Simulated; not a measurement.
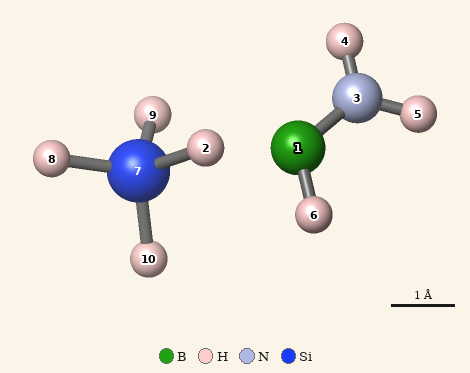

**Figure 1.** The starting structure (ball-and-stick view, seen at a tilt; atoms are numbered from 1 in the order of the input).

## Run report: BSiNH7, molecular dynamics (part 1 of 5)

System: BSiNH7, multiplicity 2.
Method: UKS B3LYP/6-31G*.

It belongs to a series of runs on one base structure; here: dynamics from the highest image of the converged band. Figures and captions count atoms from 1; the log counts them from 0 in places.

The input:
```yaml
crystal:
  periodic: [false, false, false]
  atoms:
    - { symbol: B, position_ang: [-0.039058, -0.108192, -0.139347] }
    - { symbol: H, position_ang: [-0.111582, -0.441354, 1.481011] }
    - { symbol: "N", position_ang: [1.251012, 0.009968, -0.641624] }
    - { symbol: H, position_ang: [2.019889, -0.584609, -0.358871] }
    - { symbol: H, position_ang: [1.524396, 0.695139, -1.338572] }
    - { symbol: H, position_ang: [-0.939164, 0.604113, -0.477226] }
    - { symbol: Si, position_ang: [0.01132, -0.119281, 3.05965] }
    - { symbol: H, position_ang: [-0.72486, -1.133085, 3.864585] }
    - { symbol: H, position_ang: [1.451876, -0.156695, 3.438398] }
    - { symbol: H, position_ang: [-0.529427, 1.233997, 3.364195] }
magnetization:
  spin_polarized: true
  initial_magnetization: 1
basis:
  gaussian: { orbitals: "6-31G*" }
hamiltonian:
  xc: b3lyp
md:
  timestep: 0.5
  n_steps: 200
  ensemble: nve
  temperature: 300.0
  initial_velocities: maxwell_boltzmann
  seed: 10729
```

Run as:
```bash
dft run input.yaml --threads 1 --pin off --max-ram 2048MiB --backend cpu --events-out ev --progress --plain --runs-dir out
```

What the program printed:
```
Engine: dft, aarch64-unknown-linux-gnu
Functional definition: B3LYP
  parameter a0 = 0.2
  parameter ax = 0.72
  parameter ac = 0.81
  exchange = (1 - a0 - ax)*slater_x + ax*b88_x + a0*exact_x
  correlation = (1 - ac)*vwn_rpa_c + ac*lyp_c
734 factors; integrals over basis functions are off by at most 7.3e-4 eV
mean field evaluation 1: about -10151.5335 eV, gradient 3.4e1 eV
mean field evaluation 2: about -10144.9884 eV, gradient 5.0e1 eV
mean field evaluation 4: about -10156.2794 eV, gradient 1.5e0 eV
mean field evaluation 8: about -10156.3055 eV, gradient 2.9e-2 eV
mean field evaluation 16: about -10156.3055 eV, gradient 4.5e-5 eV
mean field -10156.30550405 eV, -373.2373430827 hartree, gradient 4.5e-5 eV, S^2 0.754926; 0 other end points of the search recorded, 0 dependent functions left out
the calculation of the forces begins
reference -10156.30575678 eV, -373.2373523705 hartree; 17, 16 occupied and 46, 47 virtual orbitals, 734 factors
md step     0: t =     0.00 fs  T =   300.0 K  F+E_penalty+E_count = -10156.30550405 eV  E_kin = 0.310224 eV  conserved = -10155.99528005 eV  (26 SCF iters)
these checks for a lower state are left out or cut short: starts, cluster_reference, orbital_swaps, neighbouring_geometries, increment
734 factors; integrals over basis functions are off by at most 7.3e-4 eV
mean field -10156.29242031 eV, -373.2368622641 hartree, gradient 5.4e-5 eV, S^2 0.755013; 0 other end points of the search recorded, 0 dependent functions left out
the calculation of the forces begins
reference -10156.29267231 eV, -373.2368715249 hartree; 17, 16 occupied and 46, 47 virtual orbitals, 734 factors
md step     1: t =     0.50 fs  T =   287.7 K  F+E_penalty+E_count = -10156.29242031 eV  E_kin = 0.297531 eV  conserved = -10155.99488909 eV  (28 SCF iters)
[... from here on the SCF iterations and repeated set-up lines of each step are left out, up to the last step ...]
md step     2: t =     1.00 fs  T =   255.0 K  F+E_penalty+E_count = -10156.25782360 eV  E_kin = 0.263657 eV  conserved = -10155.99416696 eV  (28 SCF iters)
md step     3: t =     1.50 fs  T =   212.1 K  F+E_penalty+E_count = -10156.21267274 eV  E_kin = 0.219284 eV  conserved = -10155.99338836 eV  (28 SCF iters)
md step     4: t =     2.00 fs  T =   170.5 K  F+E_penalty+E_count = -10156.16911080 eV  E_kin = 0.176360 eV  conserved = -10155.99275115 eV  (27 SCF iters)
md step     5: t =     2.50 fs  T =   140.1 K  F+E_penalty+E_count = -10156.13722196 eV  E_kin = 0.144849 eV  conserved = -10155.99237261 eV  (27 SCF iters)
md step     6: t =     3.00 fs  T =   126.4 K  F+E_penalty+E_count = -10156.12302797 eV  E_kin = 0.130716 eV  conserved = -10155.99231198 eV  (27 SCF iters)
md step     7: t =     3.50 fs  T =   130.5 K  F+E_penalty+E_count = -10156.12748133 eV  E_kin = 0.134901 eV  conserved = -10155.99258069 eV  (27 SCF iters)
md step     8: t =     4.00 fs  T =   148.1 K  F+E_penalty+E_count = -10156.14631555 eV  E_kin = 0.153181 eV  conserved = -10155.99313422 eV  (27 SCF iters)
md step     9: t =     4.50 fs  T =   171.2 K  F+E_penalty+E_count = -10156.17087572 eV  E_kin = 0.177028 eV  conserved = -10155.99384785 eV  (29 SCF iters)
md step    10: t =     5.00 fs  T =   189.3 K  F+E_penalty+E_count = -10156.19025386 eV  E_kin = 0.195757 eV  conserved = -10155.99449639 eV  (28 SCF iters)
md step    11: t =     5.50 fs  T =   193.6 K  F+E_penalty+E_count = -10156.19493454 eV  E_kin = 0.200155 eV  conserved = -10155.99477933 eV  (28 SCF iters)
md step    12: t =     6.00 fs  T =   180.8 K  F+E_penalty+E_count = -10156.18138505 eV  E_kin = 0.186930 eV  conserved = -10155.99445500 eV  (28 SCF iters)
md step    13: t =     6.50 fs  T =   156.5 K  F+E_penalty+E_count = -10156.15543667 eV  E_kin = 0.161860 eV  conserved = -10155.99357657 eV  (28 SCF iters)
md step    14: t =     7.00 fs  T =   133.8 K  F+E_penalty+E_count = -10156.13101474 eV  E_kin = 0.138379 eV  conserved = -10155.99263541 eV  (27 SCF iters)
md step    15: t =     7.50 fs  T =   126.0 K  F+E_penalty+E_count = -10156.12253596 eV  E_kin = 0.130244 eV  conserved = -10155.99229216 eV  (27 SCF iters)
md step    16: t =     8.00 fs  T =   137.7 K  F+E_penalty+E_count = -10156.13520638 eV  E_kin = 0.142421 eV  conserved = -10155.99278551 eV  (27 SCF iters)
md step    17: t =     8.50 fs  T =   162.4 K  F+E_penalty+E_count = -10156.16158502 eV  E_kin = 0.167896 eV  conserved = -10155.99368868 eV  (28 SCF iters)
md step    18: t =     9.00 fs  T =   187.0 K  F+E_penalty+E_count = -10156.18774884 eV  E_kin = 0.193404 eV  conserved = -10155.99434487 eV  (29 SCF iters)
md step    19: t =     9.50 fs  T =   201.7 K  F+E_penalty+E_count = -10156.20303481 eV  E_kin = 0.208618 eV  conserved = -10155.99441668 eV  (28 SCF iters)
md step    20: t =    10.00 fs  T =   204.5 K  F+E_penalty+E_count = -10156.20545814 eV  E_kin = 0.211467 eV  conserved = -10155.99399135 eV  (28 SCF iters)
md step    21: t =    10.50 fs  T =   200.7 K  F+E_penalty+E_count = -10156.20085831 eV  E_kin = 0.207508 eV  conserved = -10155.99335038 eV  (28 SCF iters)
md step    22: t =    11.00 fs  T =   199.3 K  F+E_penalty+E_count = -10156.19882199 eV  E_kin = 0.206073 eV  conserved = -10155.99274911 eV  (29 SCF iters)
md step    23: t =    11.50 fs  T =   209.2 K  F+E_penalty+E_count = -10156.20868790 eV  E_kin = 0.216347 eV  conserved = -10155.99234105 eV  (29 SCF iters)
md step    24: t =    12.00 fs  T =   236.7 K  F+E_penalty+E_count = -10156.23697411 eV  E_kin = 0.244775 eV  conserved = -10155.99219959 eV  (29 SCF iters)
md step    25: t =    12.50 fs  T =   284.0 K  F+E_penalty+E_count = -10156.28607280 eV  E_kin = 0.293712 eV  conserved = -10155.99236043 eV  (29 SCF iters)
md step    26: t =    13.00 fs  T =   348.9 K  F+E_penalty+E_count = -10156.35365362 eV  E_kin = 0.360812 eV  conserved = -10155.99284114 eV  (29 SCF iters)
md step    27: t =    13.50 fs  T =   424.4 K  F+E_penalty+E_count = -10156.43249886 eV  E_kin = 0.438875 eV  conserved = -10155.99362387 eV  (29 SCF iters)
md step    28: t =    14.00 fs  T =   499.4 K  F+E_penalty+E_count = -10156.51101232 eV  E_kin = 0.516407 eV  conserved = -10155.99460580 eV  (29 SCF iters)
md step    29: t =    14.50 fs  T =   560.4 K  F+E_penalty+E_count = -10156.57508852 eV  E_kin = 0.579545 eV  conserved = -10155.99554358 eV  (29 SCF iters)
md step    30: t =    15.00 fs  T =   595.7 K  F+E_penalty+E_count = -10156.61204040 eV  E_kin = 0.615984 eV  conserved = -10155.99605633 eV  (29 SCF iters)
md step    31: t =    15.50 fs  T =   600.1 K  F+E_penalty+E_count = -10156.61630910 eV  E_kin = 0.620528 eV  conserved = -10155.99578096 eV  (28 SCF iters)
md step    32: t =    16.00 fs  T =   580.0 K  F+E_penalty+E_count = -10156.59445148 eV  E_kin = 0.599768 eV  conserved = -10155.99468368 eV  (28 SCF iters)
md step    33: t =    16.50 fs  T =   552.8 K  F+E_penalty+E_count = -10156.56492838 eV  E_kin = 0.571656 eV  conserved = -10155.99327190 eV  (27 SCF iters)
md step    34: t =    17.00 fs  T =   539.4 K  F+E_penalty+E_count = -10156.55009446 eV  E_kin = 0.557758 eV  conserved = -10155.99233653 eV  (28 SCF iters)
md step    35: t =    17.50 fs  T =   553.2 K  F+E_penalty+E_count = -10156.56444887 eV  E_kin = 0.572090 eV  conserved = -10155.99235845 eV  (27 SCF iters)
md step    36: t =    18.00 fs  T =   594.1 K  F+E_penalty+E_count = -10156.60759204 eV  E_kin = 0.614364 eV  conserved = -10155.99322809 eV  (28 SCF iters)
md step    37: t =    18.50 fs  T =   649.3 K  F+E_penalty+E_count = -10156.66594147 eV  E_kin = 0.671470 eV  conserved = -10155.99447156 eV  (28 SCF iters)
md step    38: t =    19.00 fs  T =   700.7 K  F+E_penalty+E_count = -10156.72010264 eV  E_kin = 0.724539 eV  conserved = -10155.99556319 eV  (28 SCF iters)
md step    39: t =    19.50 fs  T =   732.0 K  F+E_penalty+E_count = -10156.75304963 eV  E_kin = 0.756928 eV  conserved = -10155.99612123 eV  (28 SCF iters)
md step    40: t =    20.00 fs  T =   734.9 K  F+E_penalty+E_count = -10156.75593542 eV  E_kin = 0.759910 eV  conserved = -10155.99602524 eV  (28 SCF iters)
md step    41: t =    20.50 fs  T =   710.2 K  F+E_penalty+E_count = -10156.72987326 eV  E_kin = 0.734453 eV  conserved = -10155.99541983 eV  (28 SCF iters)
md step    42: t =    21.00 fs  T =   666.4 K  F+E_penalty+E_count = -10156.68374995 eV  E_kin = 0.689150 eV  conserved = -10155.99459979 eV  (28 SCF iters)
md step    43: t =    21.50 fs  T =   614.9 K  F+E_penalty+E_count = -10156.62976840 eV  E_kin = 0.635901 eV  conserved = -10155.99386704 eV  (28 SCF iters)
md step    44: t =    22.00 fs  T =   566.1 K  F+E_penalty+E_count = -10156.57882269 eV  E_kin = 0.585384 eV  conserved = -10155.99343882 eV  (28 SCF iters)
md step    45: t =    22.50 fs  T =   525.8 K  F+E_penalty+E_count = -10156.53715422 eV  E_kin = 0.543748 eV  conserved = -10155.99340665 eV  (28 SCF iters)
md step    46: t =    23.00 fs  T =   494.4 K  F+E_penalty+E_count = -10156.50498040 eV  E_kin = 0.511257 eV  conserved = -10155.99372329 eV  (28 SCF iters)
md step    47: t =    23.50 fs  T =   467.2 K  F+E_penalty+E_count = -10156.47733251 eV  E_kin = 0.483131 eV  conserved = -10155.99420170 eV  (28 SCF iters)
md step    48: t =    24.00 fs  T =   437.6 K  F+E_penalty+E_count = -10156.44708971 eV  E_kin = 0.452554 eV  conserved = -10155.99453611 eV  (28 SCF iters)
md step    49: t =    24.50 fs  T =   401.7 K  F+E_penalty+E_count = -10156.40975238 eV  E_kin = 0.415359 eV  conserved = -10155.99439359 eV  (28 SCF iters)
md step    50: t =    25.00 fs  T =   362.4 K  F+E_penalty+E_count = -10156.36837113 eV  E_kin = 0.374746 eV  conserved = -10155.99362469 eV  (28 SCF iters)
md step    51: t =    25.50 fs  T =   331.6 K  F+E_penalty+E_count = -10156.33538303 eV  E_kin = 0.342866 eV  conserved = -10155.99251673 eV  (27 SCF iters)
md step    52: t =    26.00 fs  T =   325.0 K  F+E_penalty+E_count = -10156.32785957 eV  E_kin = 0.336076 eV  conserved = -10155.99178398 eV  (28 SCF iters)
md step    53: t =    26.50 fs  T =   352.7 K  F+E_penalty+E_count = -10156.35678877 eV  E_kin = 0.364724 eV  conserved = -10155.99206438 eV  (28 SCF iters)
md step    54: t =    27.00 fs  T =   410.5 K  F+E_penalty+E_count = -10156.41781684 eV  E_kin = 0.424488 eV  conserved = -10155.99332922 eV  (28 SCF iters)
md step    55: t =    27.50 fs  T =   480.4 K  F+E_penalty+E_count = -10156.49169314 eV  E_kin = 0.496771 eV  conserved = -10155.99492246 eV  (28 SCF iters)
md step    56: t =    28.00 fs  T =   539.4 K  F+E_penalty+E_count = -10156.55393411 eV  E_kin = 0.557785 eV  conserved = -10155.99614874 eV  (28 SCF iters)
md step    57: t =    28.50 fs  T =   569.4 K  F+E_penalty+E_count = -10156.58551081 eV  E_kin = 0.588838 eV  conserved = -10155.99667319 eV  (28 SCF iters)
md step    58: t =    29.00 fs  T =   562.9 K  F+E_penalty+E_count = -10156.57851585 eV  E_kin = 0.582058 eV  conserved = -10155.99645766 eV  (28 SCF iters)
md step    59: t =    29.50 fs  T =   523.7 K  F+E_penalty+E_count = -10156.53715320 eV  E_kin = 0.541591 eV  conserved = -10155.99556173 eV  (28 SCF iters)
md step    60: t =    30.00 fs  T =   466.6 K  F+E_penalty+E_count = -10156.47665522 eV  E_kin = 0.482529 eV  conserved = -10155.99412580 eV  (29 SCF iters)
md step    61: t =    30.50 fs  T =   413.8 K  F+E_penalty+E_count = -10156.42047569 eV  E_kin = 0.427947 eV  conserved = -10155.99252876 eV  (28 SCF iters)
md step    62: t =    31.00 fs  T =   389.2 K  F+E_penalty+E_count = -10156.39387553 eV  E_kin = 0.402441 eV  conserved = -10155.99143466 eV  (26 SCF iters)
md step    63: t =    31.50 fs  T =   408.3 K  F+E_penalty+E_count = -10156.41371163 eV  E_kin = 0.422238 eV  conserved = -10155.99147406 eV  (26 SCF iters)
md step    64: t =    32.00 fs  T =   470.4 K  F+E_penalty+E_count = -10156.47921536 eV  E_kin = 0.486472 eV  conserved = -10155.99274347 eV  (28 SCF iters)
md step    65: t =    32.50 fs  T =   557.1 K  F+E_penalty+E_count = -10156.57076309 eV  E_kin = 0.576105 eV  conserved = -10155.99465852 eV  (28 SCF iters)
md step    66: t =    33.00 fs  T =   640.5 K  F+E_penalty+E_count = -10156.65863216 eV  E_kin = 0.662297 eV  conserved = -10155.99633534 eV  (28 SCF iters)
md step    67: t =    33.50 fs  T =   695.6 K  F+E_penalty+E_count = -10156.71641179 eV  E_kin = 0.719337 eV  conserved = -10155.99707502 eV  (28 SCF iters)
md step    68: t =    34.00 fs  T =   711.1 K  F+E_penalty+E_count = -10156.73190893 eV  E_kin = 0.735297 eV  conserved = -10155.99661177 eV  (27 SCF iters)
md step    69: t =    34.50 fs  T =   692.6 K  F+E_penalty+E_count = -10156.71138328 eV  E_kin = 0.716182 eV  conserved = -10155.99520158 eV  (27 SCF iters)
md step    70: t =    35.00 fs  T =   659.4 K  F+E_penalty+E_count = -10156.67552465 eV  E_kin = 0.681920 eV  conserved = -10155.99360504 eV  (28 SCF iters)
md step    71: t =    35.50 fs  T =   633.5 K  F+E_penalty+E_count = -10156.64784798 eV  E_kin = 0.655119 eV  conserved = -10155.99272933 eV  (28 SCF iters)
md step    72: t =    36.00 fs  T =   626.9 K  F+E_penalty+E_count = -10156.64125428 eV  E_kin = 0.648295 eV  conserved = -10155.99295961 eV  (28 SCF iters)
md step    73: t =    36.50 fs  T =   636.8 K  F+E_penalty+E_count = -10156.65233368 eV  E_kin = 0.658470 eV  conserved = -10155.99386326 eV  (28 SCF iters)
md step    74: t =    37.00 fs  T =   650.7 K  F+E_penalty+E_count = -10156.66748689 eV  E_kin = 0.672826 eV  conserved = -10155.99466095 eV  (28 SCF iters)
md step    75: t =    37.50 fs  T =   657.1 K  F+E_penalty+E_count = -10156.67433649 eV  E_kin = 0.679460 eV  conserved = -10155.99487622 eV  (28 SCF iters)
md step    76: t =    38.00 fs  T =   652.4 K  F+E_penalty+E_count = -10156.66912691 eV  E_kin = 0.674611 eV  conserved = -10155.99451550 eV  (28 SCF iters)
md step    77: t =    38.50 fs  T =   641.3 K  F+E_penalty+E_count = -10156.65704701 eV  E_kin = 0.663188 eV  conserved = -10155.99385868 eV  (28 SCF iters)
md step    78: t =    39.00 fs  T =   633.4 K  F+E_penalty+E_count = -10156.64817845 eV  E_kin = 0.654959 eV  conserved = -10155.99321979 eV  (28 SCF iters)
md step    79: t =    39.50 fs  T =   638.0 K  F+E_penalty+E_count = -10156.65262116 eV  E_kin = 0.659785 eV  conserved = -10155.99283576 eV  (28 SCF iters)
md step    80: t =    40.00 fs  T =   661.3 K  F+E_penalty+E_count = -10156.67666512 eV  E_kin = 0.683816 eV  conserved = -10155.99284894 eV  (28 SCF iters)
md step    81: t =    40.50 fs  T =   703.2 K  F+E_penalty+E_count = -10156.72045263 eV  E_kin = 0.727138 eV  conserved = -10155.99331418 eV  (30 SCF iters)
md step    82: t =    41.00 fs  T =   757.1 K  F+E_penalty+E_count = -10156.77711614 eV  E_kin = 0.782926 eV  conserved = -10155.99419048 eV  (28 SCF iters)
md step    83: t =    41.50 fs  T =   810.6 K  F+E_penalty+E_count = -10156.83354399 eV  E_kin = 0.838237 eV  conserved = -10155.99530661 eV  (28 SCF iters)
md step    84: t =    42.00 fs  T =   848.0 K  F+E_penalty+E_count = -10156.87324259 eV  E_kin = 0.876918 eV  conserved = -10155.99632490 eV  (28 SCF iters)
md step    85: t =    42.50 fs  T =   855.8 K  F+E_penalty+E_count = -10156.88169616 eV  E_kin = 0.884926 eV  conserved = -10155.99677001 eV  (28 SCF iters)
md step    86: t =    43.00 fs  T =   829.1 K  F+E_penalty+E_count = -10156.85356557 eV  E_kin = 0.857353 eV  conserved = -10155.99621268 eV  (28 SCF iters)
md step    87: t =    43.50 fs  T =   777.6 K  F+E_penalty+E_count = -10156.79875504 eV  E_kin = 0.804125 eV  conserved = -10155.99463038 eV  (28 SCF iters)
md step    88: t =    44.00 fs  T =   724.7 K  F+E_penalty+E_count = -10156.74207715 eV  E_kin = 0.749372 eV  conserved = -10155.99270496 eV  (28 SCF iters)
md step    89: t =    44.50 fs  T =   697.3 K  F+E_penalty+E_count = -10156.71264964 eV  E_kin = 0.721054 eV  conserved = -10155.99159609 eV  (28 SCF iters)
md step    90: t =    45.00 fs  T =   710.6 K  F+E_penalty+E_count = -10156.72685033 eV  E_kin = 0.734767 eV  conserved = -10155.99208373 eV  (27 SCF iters)
md step    91: t =    45.50 fs  T =   757.5 K  F+E_penalty+E_count = -10156.77713857 eV  E_kin = 0.783295 eV  conserved = -10155.99384364 eV  (27 SCF iters)
md step    92: t =    46.00 fs  T =   813.3 K  F+E_penalty+E_count = -10156.83672140 eV  E_kin = 0.840988 eV  conserved = -10155.99573347 eV  (27 SCF iters)
md step    93: t =    46.50 fs  T =   850.4 K  F+E_penalty+E_count = -10156.87613471 eV  E_kin = 0.879376 eV  conserved = -10155.99675886 eV  (26 SCF iters)
md step    94: t =    47.00 fs  T =   852.5 K  F+E_penalty+E_count = -10156.87822792 eV  E_kin = 0.881565 eV  conserved = -10155.99666315 eV  (27 SCF iters)
md step    95: t =    47.50 fs  T =   819.0 K  F+E_penalty+E_count = -10156.84272969 eV  E_kin = 0.846943 eV  conserved = -10155.99578683 eV  (27 SCF iters)
md step    96: t =    48.00 fs  T =   761.2 K  F+E_penalty+E_count = -10156.78177245 eV  E_kin = 0.787134 eV  conserved = -10155.99463814 eV  (28 SCF iters)
md step    97: t =    48.50 fs  T =   695.1 K  F+E_penalty+E_count = -10156.71238277 eV  E_kin = 0.718778 eV  conserved = -10155.99360444 eV  (28 SCF iters)
md step    98: t =    49.00 fs  T =   635.8 K  F+E_penalty+E_count = -10156.65038861 eV  E_kin = 0.657507 eV  conserved = -10155.99288176 eV  (28 SCF iters)
md step    99: t =    49.50 fs  T =   594.3 K  F+E_penalty+E_count = -10156.60707209 eV  E_kin = 0.614544 eV  conserved = -10155.99252770 eV  (27 SCF iters)
md step   100: t =    50.00 fs  T =   575.8 K  F+E_penalty+E_count = -10156.58798383 eV  E_kin = 0.595450 eV  conserved = -10155.99253344 eV  (28 SCF iters)
md step   101: t =    50.50 fs  T =   580.3 K  F+E_penalty+E_count = -10156.59292806 eV  E_kin = 0.600066 eV  conserved = -10155.99286177 eV  (27 SCF iters)
md step   102: t =    51.00 fs  T =   602.6 K  F+E_penalty+E_count = -10156.61655964 eV  E_kin = 0.623119 eV  conserved = -10155.99344094 eV  (27 SCF iters)
md step   103: t =    51.50 fs  T =   633.9 K  F+E_penalty+E_count = -10156.64966519 eV  E_kin = 0.655538 eV  conserved = -10155.99412736 eV  (30 SCF iters)
md step   104: t =    52.00 fs  T =   664.3 K  F+E_penalty+E_count = -10156.68160795 eV  E_kin = 0.686929 eV  conserved = -10155.99467918 eV  (27 SCF iters)
md step   105: t =    52.50 fs  T =   686.0 K  F+E_penalty+E_count = -10156.70419305 eV  E_kin = 0.709386 eV  conserved = -10155.99480685 eV  (27 SCF iters)
md step   106: t =    53.00 fs  T =   697.9 K  F+E_penalty+E_count = -10156.71599573 eV  E_kin = 0.721635 eV  conserved = -10155.99436059 eV  (28 SCF iters)
md step   107: t =    53.50 fs  T =   706.6 K  F+E_penalty+E_count = -10156.72426370 eV  E_kin = 0.730687 eV  conserved = -10155.99357665 eV  (28 SCF iters)
md step   108: t =    54.00 fs  T =   723.3 K  F+E_penalty+E_count = -10156.74100272 eV  E_kin = 0.747930 eV  conserved = -10155.99307227 eV  (28 SCF iters)
md step   109: t =    54.50 fs  T =   754.7 K  F+E_penalty+E_count = -10156.77375646 eV  E_kin = 0.780389 eV  conserved = -10155.99336728 eV  (28 SCF iters)
md step   110: t =    55.00 fs  T =   796.6 K  F+E_penalty+E_count = -10156.81807930 eV  E_kin = 0.823740 eV  conserved = -10155.99433922 eV  (28 SCF iters)
md step   111: t =    55.50 fs  T =   835.5 K  F+E_penalty+E_count = -10156.85927109 eV  E_kin = 0.863975 eV  conserved = -10155.99529600 eV  (28 SCF iters)
```

Time and hardware: the B3LYP/6-31G* dynamics run behind this (10 atoms in its input) needed 10 min of wall time on one thread of Arm Neoverse V1, with a peak memory of 0.15 GiB. The host was shared, and the program was a development build.
